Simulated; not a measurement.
## Run report: GeSi, geometry relaxation

- system: GeSi (18 atoms in the cell)
- method: DFT PBE, scalar-relativistic, plane waves, PAW

The structure was built on a prototype by a generator; it need not be a known phase. The run did not end well. It belongs to a series of runs on one base structure; here: stacking ABACACABC. Figures and captions count atoms from 1; the log counts them from 0 in places.

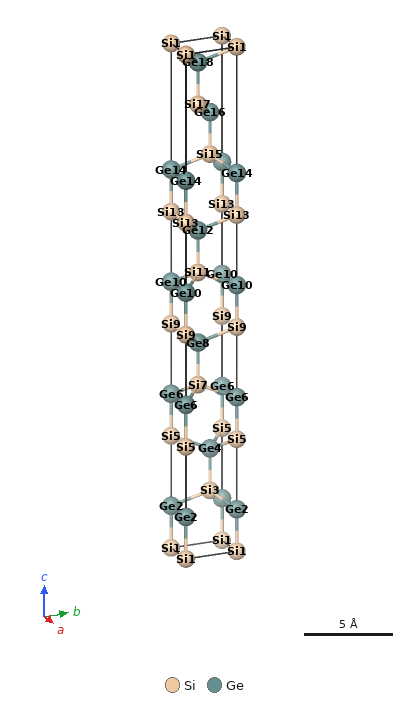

Fig. 1: The structure as given in the input (ball-and-stick view of the cell of the calculation, seen slightly off an axis; atoms are numbered from 1 in the order of the input). Near neighbours in the crystal (not all of them lie inside the picture): Si has 4 Ge at 2.42 to 2.44 Å; Ge has 4 Si at 2.42 to 2.44 Å.

Input
```yaml
crystal:
  lattice:
    - [3.9430709776, 0.0, 0.0]
    - [-1.9715354888, 3.4147996355, 0.0]
    - [0.0, 0.0, 29.3016677722]
  atoms:
    - { symbol: Si, position: [0.0, 0.0, 0.0] }
    - { symbol: Ge, position: [0.0, 0.0, 0.0833333333] }
    - { symbol: Si, position: [0.3333333333, 0.6666666667, 0.1111111111] }
    - { symbol: Ge, position: [0.3333333333, 0.6666666667, 0.1944444444] }
    - { symbol: Si, position: [0.0, 0.0, 0.2222222222] }
    - { symbol: Ge, position: [0.0, 0.0, 0.3055555556] }
    - { symbol: Si, position: [0.6666666667, 0.3333333333, 0.3333333333] }
    - { symbol: Ge, position: [0.6666666667, 0.3333333333, 0.4166666667] }
    - { symbol: Si, position: [0.0, 0.0, 0.4444444444] }
    - { symbol: Ge, position: [0.0, 0.0, 0.5277777778] }
    - { symbol: Si, position: [0.6666666667, 0.3333333333, 0.5555555556] }
    - { symbol: Ge, position: [0.6666666667, 0.3333333333, 0.6388888889] }
    - { symbol: Si, position: [0.0, 0.0, 0.6666666667] }
    - { symbol: Ge, position: [0.0, 0.0, 0.75] }
    - { symbol: Si, position: [0.3333333333, 0.6666666667, 0.7777777778] }
    - { symbol: Ge, position: [0.3333333333, 0.6666666667, 0.8611111111] }
    - { symbol: Si, position: [0.6666666667, 0.3333333333, 0.8888888889] }
    - { symbol: Ge, position: [0.6666666667, 0.3333333333, 0.9722222222] }
basis:
  ecutwfc: 420
kpoints:
  mp_grid: { grid: [12, 12, 2] }
hamiltonian:
  xc: pbe
scf:
  occupations: { method: gaussian, width: 0.02 }
output:
  forces: true
  stress: true
  eigenvalues: true
  populations: true
relax:
  adjacent_minimum: "off"
  f_tol: 0.01
  max_steps: 45
  cell: { stress_tol: 0.05 }
```

Run on 1 thread of Arm Neoverse V2, 112 GiB of memory available, shared host.

Run as:
```bash
dft run input.yaml --threads 1 --pin off --max-ram 2560MiB --backend cpu --events-out ev --progress --plain --runs-dir out
```

The program's output
```
Engine: dft, aarch64-unknown-linux-gnu
Pseudopotentials: kind: paw
Pseudopotential: Si, paw, valence charge 4, recommended cutoff 420 eV (normal), Si.paw
Pseudopotential: Ge, paw, valence charge 14, recommended cutoff 420 eV (normal), Ge.paw
Functional definition: PBE
  parameter kappa = 0.804
  parameter beta = 0.06672455060314922
  exchange = pbe_x(kappa = kappa, mu = beta*pi^2/3)
  correlation = pbe_c(beta = beta)
Crystal: 18 atoms, lattice volume = 394.541 Å³
Basis set: ecut = 420 eV, 7789 PW (Γ), exchange–correlation on 54×54×400 points (8 copies of the dense FFT grid, shifted against one another)
Bands: 99, of which v1, the nominal top of the filled ones, is band 81 counted from 1 (80 counted from 0)
Symmetry: 6 space group operations
Space group: P3m1 (ITA 156), of the structure as read, at distance tolerance 7.3e-5 Å
k-points: 38 of 288 (time reversal used)
Non-local potential: Si, projectors of the file, l = 0: 2, l = 1: 2, l = 2: 2
Non-local potential: Ge, projectors of the file, l = 0: 2, l = 1: 2, l = 2: 3, l = 3: 1
PAW form: soft (Blöchl's): semilocal exchange-correlation on the pseudo side does not see the compensation charge
PAW one-centre angular grid: Si, 110 points (default); XC on 64 Gauss nodes
PAW one-centre angular grid: Ge, 590 points (default); XC on 64 Gauss nodes
Initial density: superposition of atomic densities (neutral atoms: chi_scale 0, normalization atom), corrected by the library's trained network
Initial wavefunctions: pseudopotential atomic-orbital guess
Functional: x = pbe(κ = 0.804, μ = 0.2195149727645171), c = pbe(β = 0.06672455060314922)
SCF iter   1: F=—  HF=-44376.587078 eV  |F-HF|=—  |Δ(HF+E_count)|=         —  Δρ=1.33e-3  dr2=1.01e-2  ethr=1.77e-3  ⟨swp⟩=6.1  Hψ=14417  notcnv=0  defer=38
preconditioner: auto → Resta (q_TF=auto, 2.352 Å⁻¹)  ε∞=5.0  [insulator: Δε(μ)=0.516 eV  Ē_g=7.956 eV  σ=0.020 eV  W_gap=1.00  n_scr=98 (ndim 8)  ℏωp=15.9 eV  f_vac=0.012  D(μ)=0.00/eV (n_scr^D=0)  ε∞_Penn≈5.0]
SCF iter   2: F=—  HF=-44376.582431 eV  |F-HF|=—  |Δ(HF+E_count)|=   4.65e-3  Δρ=9.82e-4  dr2=4.09e-3  ethr=6.26e-6  ⟨swp⟩=2.0  Hψ=7459  notcnv=0  defer=300
SCF iter   3: F=—  HF=-44376.582031 eV  |F-HF|=—  |Δ(HF+E_count)|=   4.00e-4  Δρ=4.12e-4  dr2=9.75e-4  ethr=2.52e-6  ⟨swp⟩=2.0  Hψ=6409  notcnv=0  defer=300
SCF iter   4: F=—  HF=-44376.582212 eV  |F-HF|=—  |Δ(HF+E_count)|=   1.81e-4  Δρ=1.66e-4  dr2=9.95e-5  ethr=6.02e-7  ⟨swp⟩=2.0  Hψ=4685  notcnv=0  defer=300
SCF iter   5: F=—  HF=-44376.581963 eV  |F-HF|=—  |Δ(HF+E_count)|=   2.48e-4  Δρ=4.01e-5  dr2=3.03e-5  ethr=6.14e-8  ⟨swp⟩=2.0  Hψ=6409  notcnv=0  defer=300
SCF iter   6: F=—  HF=-44376.581972 eV  |F-HF|=—  |Δ(HF+E_count)|=   9.15e-6  Δρ=2.68e-5  dr2=1.82e-5  ethr=1.87e-8  ⟨swp⟩=2.0  Hψ=6409  notcnv=0  defer=300
SCF iter   7: F=—  HF=-44376.581973 eV  |F-HF|=—  |Δ(HF+E_count)|=   1.04e-6  Δρ=8.19e-6  dr2=1.89e-6  ethr=1.12e-8  ⟨swp⟩=2.3  Hψ=4675  notcnv=0  defer=300
SCF iter   8: F=—  HF=-44376.581974 eV  |F-HF|=—  |Δ(HF+E_count)|=   2.78e-7  Δρ=3.78e-6  dr2=1.40e-7  ethr=1.17e-9  ⟨swp⟩=2.0  Hψ=4053  notcnv=0  defer=300
SCF iter   9: F=-44376.581974 eV  HF=-44376.581974 eV  |F-HF|=2.74e-8  |Δ(HF+E_count)|=   4.75e-8  Δρ=1.50e-6  dr2=3.12e-8  ethr=6.17e-11  ⟨swp⟩=10.6  Hψ=14961  notcnv=0
SCF 1 converged in 9 iterations: F = -44376.581974 eV  dr2 = 3.12e-8
  greatest PAW one-centre occupation: 0.998 electrons in one spin orbital (limit 2), on the Ge atom at site 9 (counted from 0), in its partial waves of l = 2
relax step   1: F+E_penalty+E_count = -44376.58197361 eV  Δ(F+E_penalty+E_count) = +0.000e0 eV  max|allowed force component| = 1.586e-1 eV/Å  Δτ_max = 0.0000 Å  P = +0.041 GPa  Ω = 394.541 Å³  (9 SCF iters, dr2 threshold 1.00e-7 eV, accepted)
Crystal: 18 atoms, lattice volume = 394.656 Å³
Basis set: ecut = 420 eV, 7801 PW (Γ), exchange–correlation on 54×54×400 points (8 copies of the dense FFT grid, shifted against one another)
Initial density: handed on by an earlier stage of this run
Initial wavefunctions: those handed on with the density
iter 1 solved again at ethr=2.46e-6 eV; its pass at ethr=3.10e-3 eV (dr2=3.98e-3 eV) is discarded
SCF iter   1: F=—  HF=-44376.591353 eV  |F-HF|=—  |Δ(HF+E_count)|=         —  Δρ=1.26e-3  dr2=5.20e-3  ethr=2.46e-6  ⟨swp⟩=4.2  Hψ=15844  notcnv=0  defer=5
preconditioner: auto → Resta (q_TF=auto, 2.352 Å⁻¹)  ε∞=5.0  [insulator: Δε(μ)=0.519 eV  Ē_g=7.958 eV  σ=0.020 eV  W_gap=1.00  n_scr=98 (ndim 8)  ℏωp=15.9 eV  f_vac=0.011  D(μ)=0.00/eV (n_scr^D=0)  ε∞_Penn≈5.0]
SCF iter   2: F=—  HF=-44376.590655 eV  |F-HF|=—  |Δ(HF+E_count)|=   6.98e-4  Δρ=6.73e-4  dr2=1.49e-3  ethr=2.46e-6  ⟨swp⟩=2.0  Hψ=4223  notcnv=0  defer=2
SCF iter   3: F=—  HF=-44376.590209 eV  |F-HF|=—  |Δ(HF+E_count)|=   4.46e-4  Δρ=1.99e-4  dr2=9.08e-4  ethr=9.19e-7  ⟨swp⟩=2.3  Hψ=4827  notcnv=0  defer=3
SCF iter   4: F=—  HF=-44376.590133 eV  |F-HF|=—  |Δ(HF+E_count)|=   7.54e-5  Δρ=4.14e-5  dr2=1.40e-5  ethr=5.60e-7  ⟨swp⟩=2.0  Hψ=4183  notcnv=0  defer=1
SCF iter   5: F=—  HF=-44376.590134 eV  |F-HF|=—  |Δ(HF+E_count)|=   3.02e-7  Δρ=1.82e-5  dr2=2.15e-6  ethr=8.64e-9  ⟨swp⟩=2.1  Hψ=6839  notcnv=0  defer=1
```

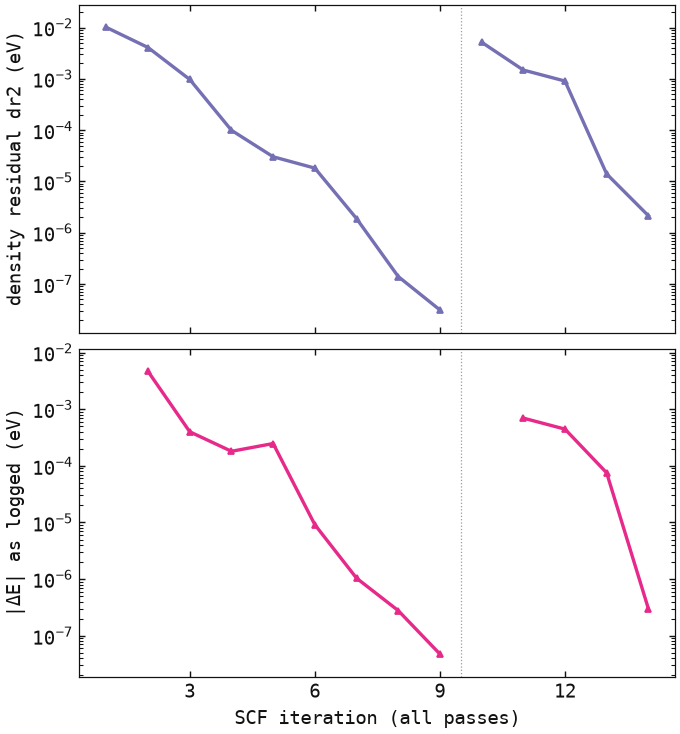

Fig. 2: Convergence of the self-consistent field: density residual dr2 and size of the energy change against the SCF iteration. Dotted lines part the SCF passes that the log prints in full.

What the run reported

| quantity | value |
| --- | --- |
| outcome | stopped at the time limit |
| space group (tolerance 0.01 Å) | P3m1 (156) |
| wall time | 6.3 min |
| peak memory | 1.2 GiB |

Diagnosis

The run was cut off by its time limit, so the output is incomplete.
